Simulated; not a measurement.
**SrP: one candidate structure**

Where does SrP go from the start given, FeS type (P4/nmm, No. 129)?

Computed with an electronic-structure code (DFT PBE, scalar-relativistic, plane waves, PAW, unless a step's input says otherwise).

### Step 1. The structure to begin with

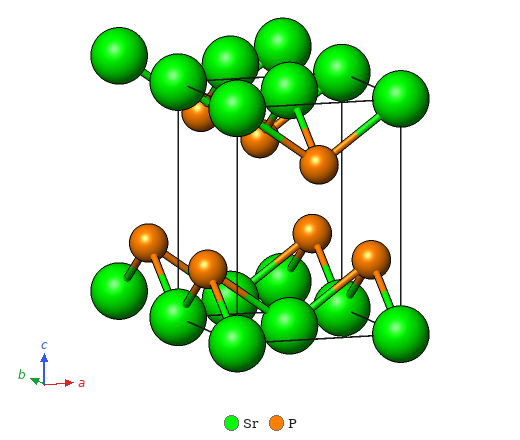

Start, viewed slightly off an axis; strontium green, phosphorus orange. 1×2×1 cells are drawn. Atoms on the faces are drawn again on the opposite ones.

Coordinates:

```cif
data_structure
_symmetry_space_group_name_H-M 'P 1'
_symmetry_Int_Tables_number 1
_cell_length_a 4.3930
_cell_length_b 4.3930
_cell_length_c 6.0185
_cell_angle_alpha 90.000
_cell_angle_beta 90.000
_cell_angle_gamma 90.000
_cell_volume 116.14
loop_
_atom_site_label
_atom_site_type_symbol
_atom_site_fract_x
_atom_site_fract_y
_atom_site_fract_z
_atom_site_occupancy
Sr1 Sr 0.00000 0.00000 0.00000 1
Sr2 Sr 0.50000 0.50000 0.00000 1
P1 P 0.00000 0.50000 0.26020 1
P2 P 0.50000 0.00000 0.73980 1
```

### Step 2. Quick check of gap, pressure and forces

File input.yaml:

```yaml
crystal:
  lattice:
    - [4.3929501821, 0.0, 0.0]
    - [0.0, 4.3929501821, 0.0]
    - [0.0, 0.0, 6.0184673136]
  atoms:
    - { symbol: Sr, position: [0.0, 0.0, 0.0] }
    - { symbol: Sr, position: [0.5, 0.5, 0.0] }
    - { symbol: P, position: [0.0, 0.5, 0.2602] }
    - { symbol: P, position: [0.5, 0.0, 0.7398] }
basis:
  ecutwfc: 420
kpoints:
  mp_grid: { grid: [4, 4, 4] }
hamiltonian:
  xc: pbe
scf:
  occupations: { method: gaussian, width: 0.1 }
  lower_state_search: "off"
output:
  forces: true
  stress: true
  eigenvalues: true
```

The run is started by

```sh
$ dft run input.yaml --threads 1 --pin off --max-ram 2560MiB --backend cpu --events-out ev --progress --plain --runs-dir out
```

The program printed, cut to the lines that bear on the results:

```text
[...]
SCF converged after 7 iterations
Free energy (F): -8596.957223 eV
[...]
E sigma→0 (E₀):  -8596.943382 eV
Entropy (-TS):   -0.027682 eV (-6.920 meV/atom)
Fermi energy:    5.527900 eV
[...]
--- Forces (eV/Å), atoms counted from 1 ---
  atom   1  Sr     0.00000000     0.00000000    -0.00000000
  atom   2  Sr     0.00000000     0.00000000     0.00000000
  atom   3  P      0.00000000     0.00000000     2.23776790
  atom   4  P      0.00000000     0.00000000    -2.23776790
[...]
--- Stress (GPa, compression-positive) ---
       21.955049       0.000000       0.000000
        0.000000      21.955049       0.000000
        0.000000       0.000000       7.265018
  P = ⅓ Tr σ = 17.0584 GPa (170.584 kbar)
--- Band table (eV; the first three rows and the last of 18) ---
  k-point 0: bands = ["-28.7088", "-28.2610", "-11.5662", "-11.5662", "-11.0447", "-10.3118", "-10.0688", "-10.0688", "-3.4121", "-2.4568", "3.5066", "4.1582", "4.5129", "4.5129", "5.6787", "5.6787", "7.2109", "8.9414", "8.9978"]
[...]
```

Wall time 2.2 s (1 thread of Intel Xeon Platinum 8488C (Sapphire Rapids), shared host); peak memory 0.38 GiB.

Read-out: pressure 17.1 GPa, largest force 2.24 eV/Å, gap on this mesh none (metal). Stress or forces are large, so a loose relaxation on a coarse mesh comes first.

### Step 3. Rough relaxation on the coarse mesh

input.yaml: that of step 2 with these lines changed.

```diff
@@ -23 +23,6 @@
   eigenvalues: true
+relax:
+  adjacent_minimum: "off"
+  f_tol: 0.04
+  max_steps: 70
+  cell: { stress_tol: 0.4 }
```

The run is started by

```sh
$ dft run input.yaml --threads 1 --pin off --max-ram 2560MiB --backend cpu --events-out ev --progress --plain --runs-dir out
```

The program printed:

```text
Warning: RAYON_NUM_THREADS=1 ignored (pool sized by the plan → 1); use --threads N
Engine: dft, x86_64-unknown-linux-gnu
Pseudopotentials: kind: paw
Pseudopotential: Sr, paw, valence charge 10, recommended cutoff 420 eV (normal), Sr.paw
Pseudopotential: P, paw, valence charge 5, recommended cutoff 420 eV (normal), P.paw
Functional definition: PBE
  parameter kappa = 0.804
  parameter beta = 0.06672455060314922
  exchange = pbe_x(kappa = kappa, mu = beta*pi^2/3)
  correlation = pbe_c(beta = beta)
Crystal: 4 atoms, lattice volume = 116.144 Å³
Basis set: ecut = 420 eV, 2293 PW (Γ), exchange–correlation on 60×60×90 points (8 copies of the dense FFT grid, shifted against one another)
Bands: 19, of which v1, the nominal top of the filled ones, is band 15 counted from 1 (14 counted from 0)
Symmetry: 16 space group operations
Space group: P4/nmm (ITA 129), of the structure as read, at distance tolerance 4.9e-5 Å
k-points: 18 of 64
Non-local potential: Sr, projectors of the file, l = 0: 3, l = 1: 2, l = 2: 2
Non-local potential: P, projectors of the file, l = 0: 2, l = 1: 2, l = 2: 2
PAW form: soft (Blöchl's): semilocal exchange-correlation on the pseudo side does not see the compensation charge
PAW one-centre angular grid: Sr, 110 points (default); XC on 64 Gauss nodes
PAW one-centre angular grid: P, 110 points (default); XC on 64 Gauss nodes
Initial density: superposition of atomic densities (neutral atoms: chi_scale 0, normalization atom), corrected by the library's trained network
Initial wavefunctions: pseudopotential atomic-orbital guess
Functional: x = pbe(κ = 0.804, μ = 0.2195149727645171), c = pbe(β = 0.06672455060314922)
SCF iter   1: F=—  HF=-8596.973750 eV  |F-HF|=—  |Δ(HF+E_count)|=         —  Δρ=7.38e-3  dr2=9.63e-2  ethr=1.77e-3  ⟨swp⟩=10.3  Hψ=2620  notcnv=0
preconditioner: auto → Kerker (q_TF=auto, 2.177 Å⁻¹)  [metal: Δε(μ)=0.071 eV  Ē_g=11.564 eV  σ=0.100 eV  W_gap=0.38  n_scr=20 (ndim 8)  ℏωp=17.6 eV  f_vac=0.000  D(μ)=6.03/eV (n_scr^D=56)]
SCF iter   2: F=—  HF=-8596.958943 eV  |F-HF|=—  |Δ(HF+E_count)|=   1.48e-2  Δρ=3.32e-3  dr2=2.04e-2  ethr=3.21e-4  ⟨swp⟩=1.1  Hψ=492  notcnv=0
SCF iter   3: F=—  HF=-8596.956667 eV  |F-HF|=—  |Δ(HF+E_count)|=   2.28e-3  Δρ=6.83e-4  dr2=1.00e-3  ethr=6.81e-5  ⟨swp⟩=2.1  Hψ=447  notcnv=0
SCF iter   4: F=—  HF=-8596.957124 eV  |F-HF|=—  |Δ(HF+E_count)|=   4.57e-4  Δρ=2.23e-4  dr2=7.07e-5  ethr=3.34e-6  ⟨swp⟩=2.1  Hψ=467  notcnv=0
SCF iter   5: F=—  HF=-8596.957205 eV  |F-HF|=—  |Δ(HF+E_count)|=   8.08e-5  Δρ=7.05e-5  dr2=1.07e-5  ethr=2.36e-7  ⟨swp⟩=2.2  Hψ=482  notcnv=0
SCF iter   6: F=—  HF=-8596.957221 eV  |F-HF|=—  |Δ(HF+E_count)|=   1.67e-5  Δρ=2.07e-5  dr2=9.89e-7  ethr=3.56e-8  ⟨swp⟩=2.3  Hψ=505  notcnv=0
SCF iter   7: F=-8596.957223 eV  HF=-8596.957223 eV  |F-HF|=5.18e-8  |Δ(HF+E_count)|=   1.30e-6  Δρ=6.87e-6  dr2=8.77e-8  ethr=3.33e-10  ⟨swp⟩=11.2  Hψ=2145  notcnv=0
SCF 1 converged in 7 iterations: F = -8596.957223 eV  dr2 = 8.77e-8
relax step   1: F+E_penalty+E_count = -8596.95722256 eV  Δ(F+E_penalty+E_count) = +0.000e0 eV  max|allowed force component| = 2.238e0 eV/Å  Δτ_max = 0.0000 Å  P = +17.058 GPa  Ω = 116.144 Å³  (7 SCF iters, dr2 threshold 1.00e-7 eV, accepted)
Crystal: 4 atoms, lattice volume = 128.888 Å³
Basis set: ecut = 420 eV, 2517 PW (Γ), exchange–correlation on 60×60×90 points (8 copies of the dense FFT grid, shifted against one another)
Initial density: handed on by an earlier stage of this run
Initial wavefunctions: those handed on with the density
iter 1 solved again at ethr=1.99e-3 eV; its pass at ethr=3.10e-3 eV (dr2=5.96e-1 eV) is discarded
SCF iter   1: F=—  HF=-8598.630126 eV  |F-HF|=—  |Δ(HF+E_count)|=         —  Δρ=9.71e-3  dr2=5.99e-1  ethr=1.99e-3  ⟨swp⟩=1.0  Hψ=2558  notcnv=0
preconditioner: auto → LDOS  [metal: Δε(μ)=0.023 eV  Ē_g=5.351 eV  σ=0.100 eV  W_gap=0.13  n_scr=20 (ndim 8)  ℏωp=12.2 eV  f_vac=0.027  D(μ)=7.38/eV (n_scr^D=66)  β→1.0]
SCF iter   2: F=—  HF=-8598.499632 eV  |F-HF|=—  |Δ(HF+E_count)|=   1.30e-1  Δρ=8.13e-3  dr2=9.62e-2  ethr=1.99e-3  ⟨swp⟩=2.8  Hψ=555  notcnv=0
SCF iter   3: F=—  HF=-8598.487919 eV  |F-HF|=—  |Δ(HF+E_count)|=   1.17e-2  Δρ=2.61e-3  dr2=3.26e-2  ethr=3.21e-4  ⟨swp⟩=2.2  Hψ=568  notcnv=0
SCF iter   4: F=—  HF=-8598.483859 eV  |F-HF|=—  |Δ(HF+E_count)|=   4.06e-3  Δρ=1.38e-3  dr2=6.03e-3  ethr=1.09e-4  ⟨swp⟩=2.0  Hψ=418  notcnv=0
SCF iter   5: F=—  HF=-8598.482725 eV  |F-HF|=—  |Δ(HF+E_count)|=   1.13e-3  Δρ=3.18e-4  dr2=2.16e-4  ethr=2.01e-5  ⟨swp⟩=2.0  Hψ=430  notcnv=0
SCF iter   6: F=—  HF=-8598.482844 eV  |F-HF|=—  |Δ(HF+E_count)|=   1.19e-4  Δρ=6.92e-5  dr2=1.11e-5  ethr=7.19e-7  ⟨swp⟩=2.7  Hψ=594  notcnv=0
SCF iter   7: F=—  HF=-8598.482844 eV  |F-HF|=—  |Δ(HF+E_count)|=   3.68e-7  Δρ=1.91e-5  dr2=8.37e-7  ethr=3.71e-8  ⟨swp⟩=2.7  Hψ=630  notcnv=0
SCF iter   8: F=-8598.482844 eV  HF=-8598.482844 eV  |F-HF|=9.04e-9  |Δ(HF+E_count)|=   7.24e-8  Δρ=3.92e-6  dr2=2.35e-8  ethr=1.33e-9  ⟨swp⟩=9.4  Hψ=1919  notcnv=0
SCF 2 converged in 8 iterations: F = -8598.482844 eV  dr2 = 2.35e-8
relax step   2: F+E_penalty+E_count = -8598.48284369 eV  Δ(F+E_penalty+E_count) = -1.526e0 eV  max|allowed force component| = 5.370e-1 eV/Å  Δτ_max = 0.1277 Å  P = +7.114 GPa  Ω = 128.888 Å³  energy of the carried Pulay correction = -6.127e-4 eV  (8 SCF iters, dr2 threshold 4.00e-7 eV, accepted)
Crystal: 4 atoms, lattice volume = 137.576 Å³
Basis set: ecut = 420 eV, 2679 PW (Γ), exchange–correlation on 60×60×90 points (8 copies of the dense FFT grid, shifted against one another)
iter 1 solved again at ethr=4.14e-4 eV; its pass at ethr=3.10e-3 eV (dr2=1.24e-1 eV) is discarded
SCF iter   1: F=—  HF=-8599.271807 eV  |F-HF|=—  |Δ(HF+E_count)|=         —  Δρ=5.15e-3  dr2=1.27e-1  ethr=4.14e-4  ⟨swp⟩=1.3  Hψ=2622  notcnv=0
preconditioner: auto → LDOS  [metal: Δε(μ)=0.041 eV  Ē_g=5.320 eV  σ=0.100 eV  W_gap=0.23  n_scr=18 (ndim 8)  ℏωp=11.8 eV  f_vac=0.013  D(μ)=8.66/eV (n_scr^D=90)  β→1.0]
SCF iter   2: F=—  HF=-8599.245897 eV  |F-HF|=—  |Δ(HF+E_count)|=   2.59e-2  Δρ=3.68e-3  dr2=2.27e-2  ethr=4.14e-4  ⟨swp⟩=2.3  Hψ=547  notcnv=0
preconditioner: auto → Kerker (q_TF=auto, 2.117 Å⁻¹)  [metal: Δε(μ)=0.006 eV  Ē_g=5.277 eV  σ=0.100 eV  W_gap=0.03  n_scr=18 (ndim 8)  ℏωp=11.8 eV  f_vac=0.006  D(μ)=8.48/eV (n_scr^D=82)  β→0.5]
SCF iter   3: F=—  HF=-8599.241787 eV  |F-HF|=—  |Δ(HF+E_count)|=   4.11e-3  Δρ=1.08e-3  dr2=4.04e-3  ethr=7.58e-5  ⟨swp⟩=2.3  Hψ=554  notcnv=0
SCF iter   4: F=—  HF=-8599.241646 eV  |F-HF|=—  |Δ(HF+E_count)|=   1.41e-4  Δρ=3.21e-4  dr2=3.51e-4  ethr=1.35e-5  ⟨swp⟩=2.0  Hψ=432  notcnv=0
SCF iter   5: F=—  HF=-8599.241799 eV  |F-HF|=—  |Δ(HF+E_count)|=   1.53e-4  Δρ=1.07e-4  dr2=4.63e-5  ethr=1.17e-6  ⟨swp⟩=2.6  Hψ=538  notcnv=0
SCF iter   6: F=—  HF=-8599.241828 eV  |F-HF|=—  |Δ(HF+E_count)|=   2.83e-5  Δρ=3.11e-5  dr2=2.94e-6  ethr=1.54e-7  ⟨swp⟩=2.1  Hψ=465  notcnv=0
SCF iter   7: F=-8599.241833 eV  HF=-8599.241833 eV  |F-HF|=2.60e-7  |Δ(HF+E_count)|=   5.58e-6  Δρ=8.84e-6  dr2=1.50e-7  ethr=1.33e-9  ⟨swp⟩=9.9  Hψ=2047  notcnv=0
SCF 3 converged in 7 iterations: F = -8599.241833 eV  dr2 = 1.50e-7
relax step   3: F+E_penalty+E_count = -8599.24183346 eV  Δ(F+E_penalty+E_count) = -7.590e-1 eV  max|allowed force component| = 1.812e-1 eV/Å  Δτ_max = 0.0010 Å  P = +3.849 GPa  Ω = 137.576 Å³  energy of the carried Pulay correction = -9.953e-4 eV  (7 SCF iters, dr2 threshold 4.00e-7 eV, accepted)
[... from here on, the SCF cycles and remarks between the steps are left out ...]
relax step   4: F+E_penalty+E_count = -8599.87015649 eV  Δ(F+E_penalty+E_count) = -6.283e-1 eV  max|allowed force component| = 5.630e-2 eV/Å  Δτ_max = 0.0070 Å  P = +1.574 GPa  Ω = 142.741 Å³  energy of the carried Pulay correction = -1.211e-3 eV  (7 SCF iters, dr2 threshold 4.00e-7 eV, accepted)
relax step   5: F+E_penalty+E_count = -8600.28589236 eV  Δ(F+E_penalty+E_count) = -4.157e-1 eV  max|allowed force component| = 8.195e-2 eV/Å  Δτ_max = 0.0235 Å  P = +0.409 GPa  Ω = 142.474 Å³  energy of the carried Pulay correction = -1.200e-3 eV  (6 SCF iters, dr2 threshold 4.00e-7 eV, accepted)
relax step   6: F+E_penalty+E_count = -8600.64380326 eV  Δ(F+E_penalty+E_count) = -3.579e-1 eV  max|allowed force component| = 1.458e-1 eV/Å  Δτ_max = 0.0591 Å  P = -0.458 GPa  Ω = 138.974 Å³  energy of the carried Pulay correction = -1.054e-3 eV  (6 SCF iters, dr2 threshold 4.00e-7 eV, accepted)
relax step   7: F+E_penalty+E_count = -8600.98119642 eV  Δ(F+E_penalty+E_count) = -3.374e-1 eV  max|allowed force component| = 2.858e-1 eV/Å  Δτ_max = 0.0479 Å  P = -0.813 GPa  Ω = 133.859 Å³  energy of the carried Pulay correction = -8.348e-4 eV  (6 SCF iters, dr2 threshold 4.00e-7 eV, accepted)
relax step   8: F+E_penalty+E_count = -8601.32839252 eV  Δ(F+E_penalty+E_count) = -3.472e-1 eV  max|allowed force component| = 4.333e-1 eV/Å  Δτ_max = 0.0611 Å  P = -0.991 GPa  Ω = 127.794 Å³  energy of the carried Pulay correction = -5.626e-4 eV  (6 SCF iters, dr2 threshold 4.00e-7 eV, accepted)
relax step   9: F+E_penalty+E_count = -8601.66410144 eV  Δ(F+E_penalty+E_count) = -3.357e-1 eV  max|allowed force component| = 6.070e-1 eV/Å  Δτ_max = 0.0783 Å  P = -0.694 GPa  Ω = 120.593 Å³  energy of the carried Pulay correction = -2.214e-4 eV  (6 SCF iters, dr2 threshold 4.00e-7 eV, accepted)
relax step  10: F+E_penalty+E_count = -8602.04509502 eV  Δ(F+E_penalty+E_count) = -3.810e-1 eV  max|allowed force component| = 7.866e-1 eV/Å  Δτ_max = 0.1203 Å  P = -0.368 GPa  Ω = 113.339 Å³  energy of the carried Pulay correction = +1.440e-4 eV  (6 SCF iters, dr2 threshold 4.00e-7 eV, accepted)
relax step  11: F+E_penalty+E_count = -8602.37837808 eV  Δ(F+E_penalty+E_count) = -3.333e-1 eV  max|allowed force component| = 8.705e-1 eV/Å  Δτ_max = 0.1668 Å  P = +0.014 GPa  Ω = 106.374 Å³  energy of the carried Pulay correction = +5.172e-4 eV  (6 SCF iters, dr2 threshold 4.00e-7 eV, accepted)
relax step  12: F+E_penalty+E_count = -8602.57790193 eV  Δ(F+E_penalty+E_count) = -1.995e-1 eV  max|allowed force component| = 7.564e-1 eV/Å  Δτ_max = 0.1957 Å  P = -0.750 GPa  Ω = 105.461 Å³  energy of the carried Pulay correction = +5.679e-4 eV  (6 SCF iters, dr2 threshold 4.00e-7 eV, accepted)
relax step  13: F+E_penalty+E_count = -8602.73613764 eV  Δ(F+E_penalty+E_count) = -1.582e-1 eV  max|allowed force component| = 5.569e-1 eV/Å  Δτ_max = 0.1950 Å  P = -0.148 GPa  Ω = 102.353 Å³  energy of the carried Pulay correction = +7.436e-4 eV  (5 SCF iters, dr2 threshold 4.00e-7 eV, accepted)
relax step  14: F+E_penalty+E_count = -8602.83167541 eV  Δ(F+E_penalty+E_count) = -9.554e-2 eV  max|allowed force component| = 2.596e-1 eV/Å  Δτ_max = 0.2000 Å  P = +0.098 GPa  Ω = 101.432 Å³  energy of the carried Pulay correction = +7.967e-4 eV  (6 SCF iters, dr2 threshold 4.00e-7 eV, accepted)
relax step  15: F+E_penalty+E_count = -8602.85483812 eV  Δ(F+E_penalty+E_count) = -2.316e-2 eV  max|allowed force component| = 1.085e-2 eV/Å  Δτ_max = 0.1661 Å  P = +0.688 GPa  Ω = 99.930 Å³  energy of the carried Pulay correction = +8.841e-4 eV  (5 SCF iters, dr2 threshold 4.00e-7 eV, accepted)
relax step  16: F+E_penalty+E_count = -8602.85745345 eV  Δ(F+E_penalty+E_count) = -2.615e-3 eV  max|allowed force component| = 8.838e-4 eV/Å  Δτ_max = 0.0058 Å  P = -0.059 GPa  Ω = 101.272 Å³  energy of the carried Pulay correction = +8.059e-4 eV  (4 SCF iters, dr2 threshold 4.00e-7 eV, accepted)
relax step  17: F+E_penalty+E_count = -8602.90807001 eV  Δ(F+E_penalty+E_count) = -5.062e-2 eV  max|allowed force component| = 8.824e-4 eV/Å  Δτ_max = 0.0000 Å  P = +0.461 GPa  Ω = 101.272 Å³  stress off target by 6.56e-1 GPa  SCF on the basis re-selected at this cell (its energy is not comparable with the rows above)  (5 SCF iters)
relax step  18: F+E_penalty+E_count = -8602.90987044 eV  Δ(F+E_penalty+E_count) = -1.800e-3 eV  max|allowed force component| = 3.473e-4 eV/Å  Δτ_max = 0.0003 Å  P = +0.034 GPa  Ω = 102.084 Å³  energy of the carried Pulay correction = -4.303e-5 eV  (4 SCF iters, dr2 threshold 4.00e-7 eV, accepted)
iter 1 solved again at ethr=1.45e-7 eV; its pass at ethr=3.10e-3 eV (dr2=4.34e-5 eV) is discarded
SCF iter   1: F=—  HF=-8602.909938 eV  |F-HF|=—  |Δ(HF+E_count)|=         —  Δρ=7.14e-6  dr2=3.92e-8  ethr=1.45e-7  ⟨swp⟩=5.2  Hψ=3659  notcnv=0
SCF iter   2: F=—  HF=-8602.909925 eV  |F-HF|=—  |Δ(HF+E_count)|=   1.29e-5  Δρ=4.17e-6  dr2=1.74e-8  ethr=1.31e-10  ⟨swp⟩=3.0  Hψ=694  notcnv=0
SCF iter   3: F=-8602.909925 eV  HF=-8602.909925 eV  |F-HF|=1.04e-10  |Δ(HF+E_count)|=   1.46e-8  Δρ=9.35e-7  dr2=1.23e-9  ethr=8.53e-12  ⟨swp⟩=7.6  Hψ=2194  notcnv=0
SCF 19 converged in 3 iterations: F = -8602.909925 eV  dr2 = 1.23e-9
relax step  19: F+E_penalty+E_count = -8602.90992479 eV  Δ(F+E_penalty+E_count) = -5.436e-5 eV  max|allowed force component| = 3.471e-4 eV/Å  Δτ_max = 0.0000 Å  P = +0.035 GPa  Ω = 102.084 Å³  stress off target by 5.55e-2 GPa  SCF on the basis re-selected at this cell (its energy is not comparable with the rows above)  (3 SCF iters)
basis re-selected at this cell: Δ(F+E_penalty+E_count) = -5.436e-5 eV, ΔP = +0.001 GPa vs the last step (what re-selecting the basis moved, of the pressure what is left beyond the Pulay correction that the steps carried, after the strain that the cell walked since its last selection, with what the two solves' SCF thresholds leave and, on support functions, any second-order correction that the steps lacked; it is no measure of the basis error at this ecutwfc). This SCF's stress stands 5.55e-2 GPa from its target on what of the cell is left free (relax.cell.stress_tol is 4.00e-1 GPa) and its largest allowed force component is 3.47e-4 eV/Å (relax.f_tol is 4.00e-2 eV/Å): within both
SCF converged after 3 iterations
Free energy (F): -8602.909925 eV
Harris-Foulkes:  -8602.909925 eV  (|F-HF|=1.04e-10)
Internal energy: -8602.896836 eV  (E = F + TS)
E sigma→0 (E₀):  -8602.903381 eV
Entropy (-TS):   -0.013088 eV (-3.272 meV/atom)
Fermi energy:    7.791404 eV
--- Per-component energies (eV) ---
  E_band       = -157.331524
  E_kinetic    = 628.479087
  E_local      = -1322.201947  (includes V_loc(G=0)·N_el)
  E_nonlocal   = 471.604725
  E_hartree    = 303.126516
  E_xc         = -469.296039
  E_vxc        = -445.242949  (∫ρ·V_xc dr)
  E_paw        = -6527.844343  (= ΣΔE_a)
  E_vpaw       = -96.223543  (= ΣTr[D̂ρ^β])
  E_aug_tail   = 0.000004  (compensation charges beyond the density's cutoff)
  E_ewald      = -1686.764840
  E_smearing   = -0.013088  (= −TS)
  E_closure    = 0.000000  (closes the sum)
  Σ components = -8602.909925   (vs F -8602.909925, Δ=0.00e0)
--- Forces (eV/Å), atoms counted from 1 ---
  atom   1  Sr     0.00000000     0.00000000    -0.00000000
  atom   2  Sr     0.00000000     0.00000000     0.00000000
  atom   3  P      0.00000000     0.00000000    -0.00034707
  atom   4  P      0.00000000     0.00000000     0.00034707
  max |Σ_I F_I| component: 0.00e0 eV/Å
--- Stress (GPa, compression-positive) ---
        0.055534       0.000000       0.000000
        0.000000       0.055534       0.000000
        0.000000       0.000000      -0.006473
  P = ⅓ Tr σ = 0.0349 GPa (0.349 kbar)
--- Band table (eV; the first three rows and the last of 18) ---
  k-point 0: bands = ["-26.9842", "-26.9418", "-9.1711", "-9.1711", "-8.8730", "-8.8730", "-8.7697", "-8.7121", "-2.0622", "-1.1094", "5.9177", "5.9177", "8.0163", "8.0163", "9.0659", "9.1304", "9.1326", "9.2616", "9.6197"]
  k-point 1: bands = ["-26.9516", "-26.9107", "-9.1800", "-9.1083", "-9.1083", "-9.0644", "-8.8286", "-8.8286", "-1.4525", "-0.6509", "5.5739", "5.5739", "6.1196", "6.8481", "7.8517", "7.8517", "9.7543", "10.8509", "11.4087"]
  k-point 2: bands = ["-26.9185", "-26.8792", "-9.5522", "-9.3931", "-9.0441", "-9.0441", "-8.7835", "-8.7835", "-0.6614", "-0.0210", "4.2393", "5.0155", "5.2217", "5.2217", "7.6437", "7.6437", "10.8360", "13.0012", "13.0012"]
  k-point 17: bands = ["-26.8985", "-26.8985", "-9.4551", "-9.4551", "-9.1038", "-9.1038", "-8.7518", "-8.7518", "-0.7018", "-0.7018", "5.7153", "5.7153", "6.2423", "6.2423", "8.7691", "8.7691", "9.4261", "9.4261", "11.4478"]
--- Relaxed structure (17 steps of the walk, 17 accepted, 2 SCFs on fresh bases) ---
  F+E_penalty+E_count = -8602.90992479 eV   max|allowed force component| = 3.471e-4 eV/Å   (the final SCF, on the basis selected at the relaxed cell)
  cell:  # Å, volume = 102.0840 Å³
    - [5.4210080995992795, -3.641524512493227e-33, 0.0]
    - [-3.641524512493227e-33, 5.4210080995992795, 0.0]
    - [0.0, 0.0, 3.473741933795527]
  atoms:
    - { symbol: Sr, position: [-4.239841870068231e-35, -4.025839532663913e-36, 1.4411671490321401e-18] }
    - { symbol: Sr, position: [0.5, 0.5, 1.4411671490321401e-18] }
    - { symbol: P, position: [3.602584518985541e-35, 0.5, 0.5000363097491972] }
    - { symbol: P, position: [0.5, 8.870493885531124e-37, 0.4999636902508025] }
```

It took 54 s on 1 thread of Intel Xeon Platinum 8488C (Sapphire Rapids), shared host; peak memory 0.4 GiB.

Step by step:

```
step  E - E(step 1) (eV/cell)  largest force component (eV/Å)  pressure (GPa)  volume (Å³)
   1                   0.0000                          2.2378           17.06       116.14
   2                  -1.5256                          0.5370            7.11       128.89
   3                  -2.2846                          0.1812            3.85       137.58
   4                  -2.9129                          0.0563            1.57       142.74
   5                  -3.3287                          0.0820            0.41       142.47
   6                  -3.6866                          0.1458           -0.46       138.97
   7                  -4.0240                          0.2858           -0.81       133.86
   8                  -4.3712                          0.4333           -0.99       127.79
   9                  -4.7069                          0.6070           -0.69       120.59
  10                  -5.0879                          0.7866           -0.37       113.34
  11                  -5.4212                          0.8705            0.01       106.37
  12                  -5.6207                          0.7564           -0.75       105.46
  13                  -5.7789                          0.5569           -0.15       102.35
  14                  -5.8745                          0.2596            0.10       101.43
  15                  -5.8976                          0.0109            0.69        99.93
  16                  -5.9002                          0.0009           -0.06       101.27
  17                  -5.9508                          0.0009            0.46       101.27
  18                  -5.9526                          0.0003            0.03       102.08
  19                  -5.9527                          0.0003            0.03       102.08
```

Step 1 is the start. Steps 17, 19 each repeat the geometry before them on a plane-wave basis chosen anew, so the energy can jump there without any move.

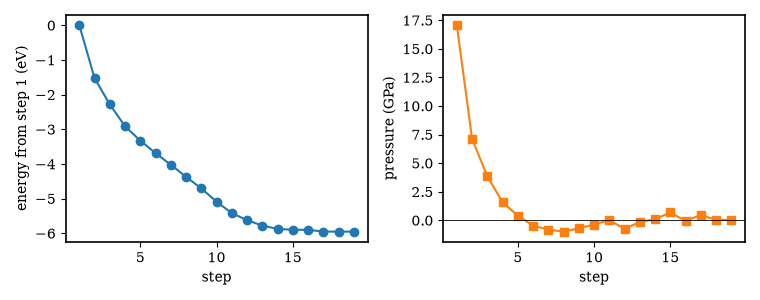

Energy and pressure along the relaxation.

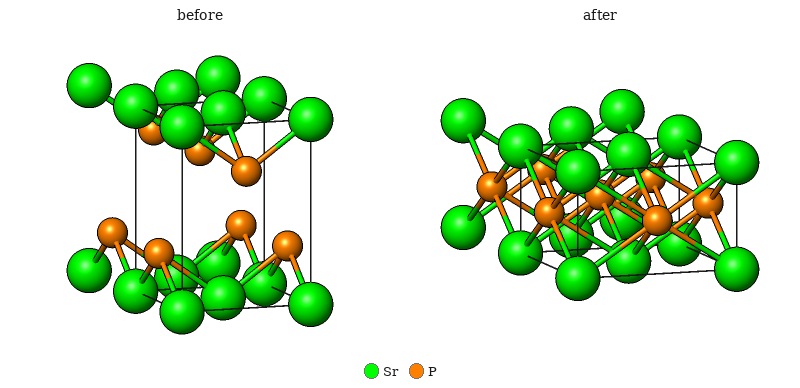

Before and after, at one scale.

|  | before | after | change |
| --- | --- | --- | --- |
| a (Å) | 4.393 | 5.421 | +23.4 % |
| b (Å) | 4.393 | 5.421 | +23.4 % |
| c (Å) | 6.018 | 3.474 | -42.3 % |
| volume (Å³/atom) | 29.04 | 25.52 | -12.1 % |
| shortest distance (Å) | 2.698 | 3.219 | +19.3 % |
| space group (0.01 Å) | P4/nmm | P4/mmm | changed |

[end of part 1 of 3]
